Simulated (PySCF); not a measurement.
NMR shielding calculation of C$_{3}$H$_{9}$FGeO

- system: C$_{3}$H$_{9}$FGeO, SMILES C[O][Ge@@H]([CH3])[CH2]F
- method: GIAO BP86/def2-SVPD NMR shielding, non-relativistic, gas phase (PySCF 2.14.0)

The geometry comes from this level: GFN2-xTB. Figures and captions count atoms from 1; the log counts them from 0 in places.

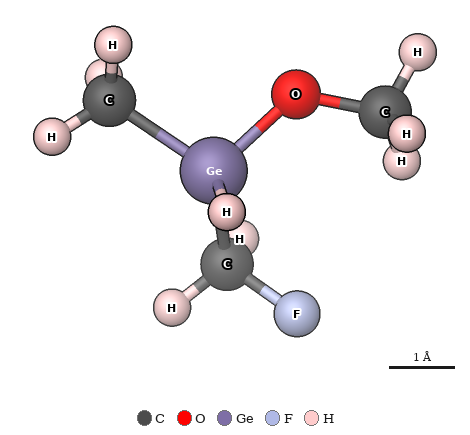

**Figure 1.** The structure as given in the input (ball-and-stick view, seen at a tilt). Sticks mark near contacts. Bond lengths as drawn: C–F 1.38 Å, C–Ge 1.97 to 2.02 Å, C–H 1.08 to 1.09 Å, C–O 1.41 Å, Ge–H 1.52 Å and Ge–O 1.77 Å.

## Key numbers

```tsv
quantity	value
outcome	converged
total energy	−2371.604000 hartree
HOMO	−6.09 eV
LUMO	−0.31 eV
dipole moment	1.54 D
isotropic shielding, C	105.1 to 191.4 ppm
isotropic shielding, O	313.4 ppm
isotropic shielding, Ge	1386.0 ppm
isotropic shielding, F	453.1 ppm
isotropic shielding, H	25.8 to 31.8 ppm
hardware	1 CPU thread, shared host
wall time	70 s
peak memory	0.83 GiB
```

## Notes

Settings chosen away from the usual ones: BP86/def2-SVPD. Spin–orbit coupling is left out, which matters for the heavy atoms.

## The input
```
{"job": {"kind": "nmr", "xc": "BP86", "basis": "def2-SVPD", "pop": false}, "charge": 0, "multiplicity": 1}
C      2.238509    -0.471621     0.457605
O      1.264774     0.428876    -0.030144
Ge    -0.462691     0.372019     0.337665
C     -1.161693     1.873123    -0.726500
C     -1.161459    -1.441500    -0.197694
F     -0.707839    -2.363997     0.724681
H      3.185012    -0.201803    -0.013228
H      1.996245    -1.506230     0.206028
H      2.343096    -0.393912     1.541985
H     -0.638849     0.490409     1.845983
H     -1.049594     1.659754    -1.785919
H     -0.601561     2.774093    -0.499842
H     -2.211286     2.051975    -0.515055
H     -2.250018    -1.505338    -0.193198
H     -0.787060    -1.757860    -1.174281
```

The first line tells a small driver script what to run in PySCF; the rest is the geometry in Å.

Launched with:
```bash
OMP_NUM_THREADS=1 python <driver script> task.json out
```

## What the program printed
```
coarse grid: 55688 points
cycle   1  E = -2371.4082882906  dE = -2.412e-01  |g| = 1.046e+00  |ddm| = 5.203e+00
cycle   2  E = -2370.3904971790  dE =  1.018e+00  |g| = 2.446e+00  |ddm| = 3.922e+00
cycle   3  E = -2371.5644806967  dE = -1.174e+00  |g| = 4.345e-01  |ddm| = 3.311e+00
cycle   4  E = -2371.6010888746  dE = -3.661e-02  |g| = 1.226e-01  |ddm| = 5.560e-01
cycle   5  E = -2371.6036728859  dE = -2.584e-03  |g| = 3.998e-02  |ddm| = 1.712e-01
cycle   6  E = -2371.6039876781  dE = -3.148e-04  |g| = 1.596e-02  |ddm| = 4.956e-02
cycle   7  E = -2371.6040316738  dE = -4.400e-05  |g| = 3.459e-03  |ddm| = 1.657e-02
cycle   8  E = -2371.6040344934  dE = -2.820e-06  |g| = 9.561e-04  |ddm| = 4.667e-03
final grid: 117824 points
cycle   9  E = -2371.6039989362  dE =  5.113e-07  |g| = 1.930e-03  |ddm| = 9.013e-03
cycle  10  E = -2371.6039957608  dE =  3.175e-06  |g| = 4.396e-03  |ddm| = 6.390e-03
cycle  11  E = -2371.6039997237  dE = -3.963e-06  |g| = 4.097e-04  |ddm| = 4.356e-03
cycle  12  E = -2371.6039997595  dE = -3.588e-08  |g| = 6.296e-05  |ddm| = 4.177e-04
cycle  13  E = -2371.6039997603  dE = -7.662e-10  |g| = 1.270e-05  |ddm| = 7.127e-05
```

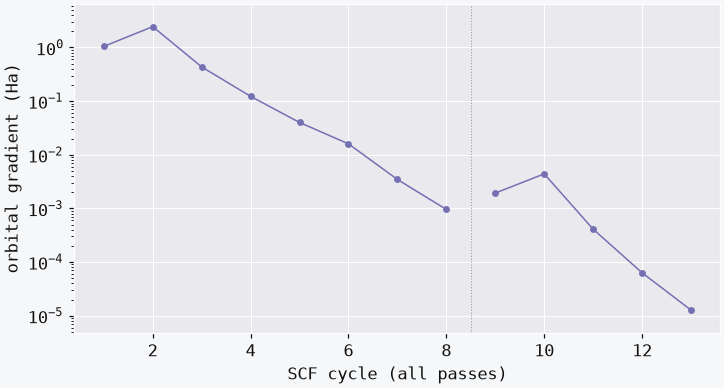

**Figure 2.** Convergence of the self-consistent field: orbital gradient against the SCF cycle. The dotted line marks the change from a coarse to the final integration grid. The first 8 cycles use a coarse grid, the final grid takes over at cycle 9, and the field converges after 13 cycles in all.

```
converged SCF energy = -2371.6039997603

GIAO shielding tensors (ppm)
atom      isotropic    diamagn.    paramagn.     s11        s22        s33       span
  0 C      134.368     236.084    -101.716    106.223    106.496    190.387     84.164
  1 O      313.429     381.581     -68.152    273.718    323.454    343.114     69.395
  2 Ge    1386.013    2752.164   -1366.151   1296.811   1359.261   1501.967    205.155
  3 C      191.441     236.530     -45.090    181.133    194.211    198.978     17.845
  4 C      105.104     228.429    -123.325     54.041     89.527    171.744    117.703
  5 F      453.134     468.095     -14.961    389.435    480.244    489.724    100.289
  6 H       27.639      29.222      -1.583     23.398     25.132     34.386     10.988
  7 H       27.605      31.269      -3.664     22.797     25.998     34.022     11.226
  8 H       27.852      29.276      -1.424     24.230     24.706     34.621     10.391
  9 H       25.825      26.081      -0.256     19.929     21.136     36.409     16.481
 10 H       31.357      29.288       2.069     26.677     29.258     38.137     11.460
 11 H       31.241      28.285       2.956     26.467     28.798     38.457     11.990
 12 H       31.780      27.149       4.631     26.987     28.583     39.770     12.783
 13 H       26.649      30.613      -3.964     21.499     28.229     30.220      8.720
 14 H       26.391      31.228      -4.837     21.753     27.756     29.664      7.911
```

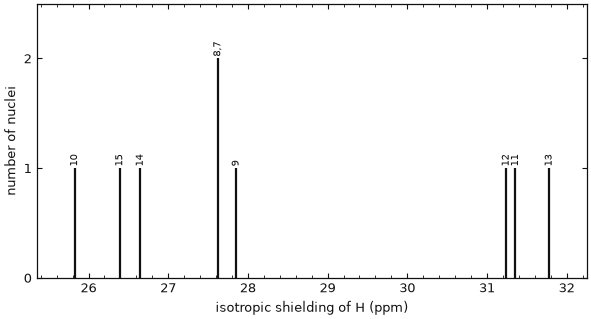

**Figure 3.** Isotropic shieldings of the hydrogen nuclei in this fixed geometry, labelled by atom number; shielding grows to the right, so chemical shift grows to the left. The least shielded is H10 (25.8 ppm), the most shielded H13 (31.8 ppm).

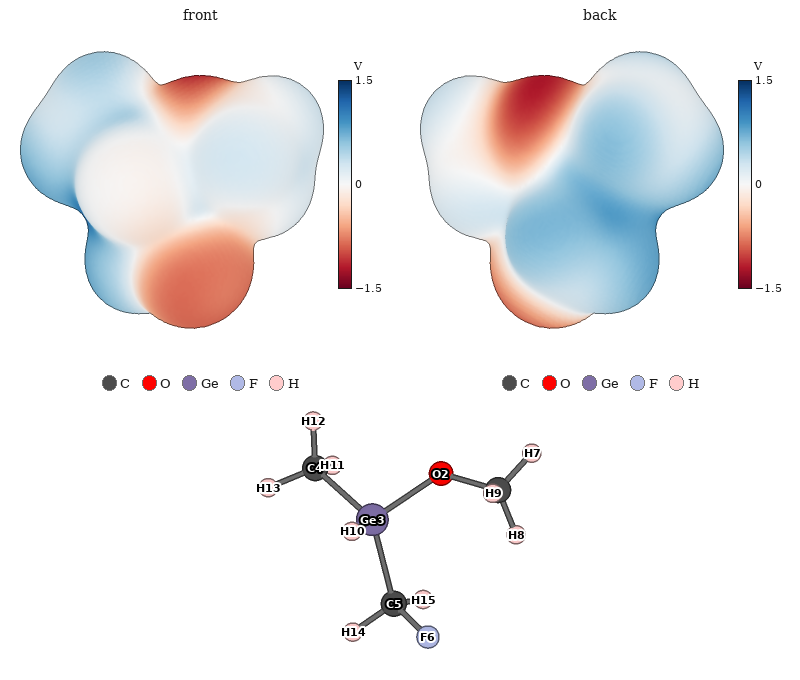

**Figure 4.** The molecular electrostatic potential painted on the density surface at 0.001 e/bohr³, seen at a tilt and from behind; red is negative and blue positive. The bare structure is drawn below in the same view. A positive charge is drawn to the negative regions and a negative charge to the positive ones. Its dipole moment is 1.54 D.

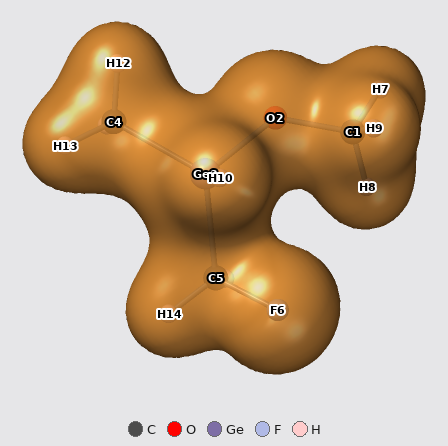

**Figure 5.** Isosurface of the electron density at 0.1 e/Å³ (orange), seen at a tilt. At this value the surface is in one piece. On the grid the lowest density along these lines, outside the cores, is 1.6 e/Å³ (C–F, 1.38 Å), 1.7 e/Å³ (C–O, 1.41 Å), 0.94 e/Å³ (Ge–O, 1.77 Å) and 0.85 e/Å³ (C–Ge, 1.97 Å).

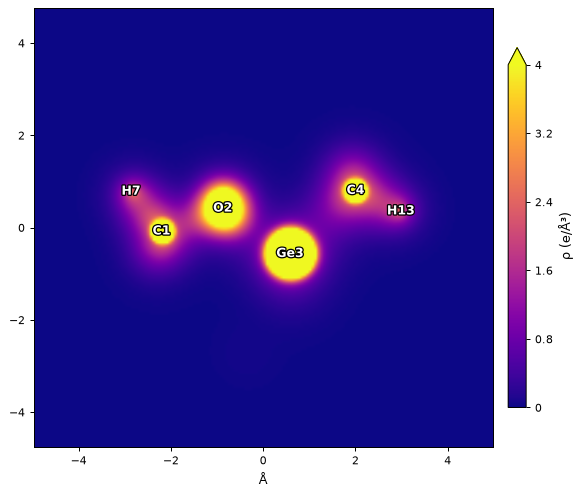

**Figure 6.** Total electron density on the plane of atoms C1, O2 and Ge3. The plane passes through C, O, Ge and H nuclei. C–O (1.41 Å): ρ at the midpoint is about 2 e/Å³, with its minimum of 1.7 e/Å³ about 0.5 Å from C. Ge–O (1.77 Å): ρ is about 0.97 e/Å³ halfway. C–H (1.09 Å): ρ at the midpoint is about 2 e/Å³.

Hardware used: one thread of Arm Neoverse N1. The machine was shared with other jobs.
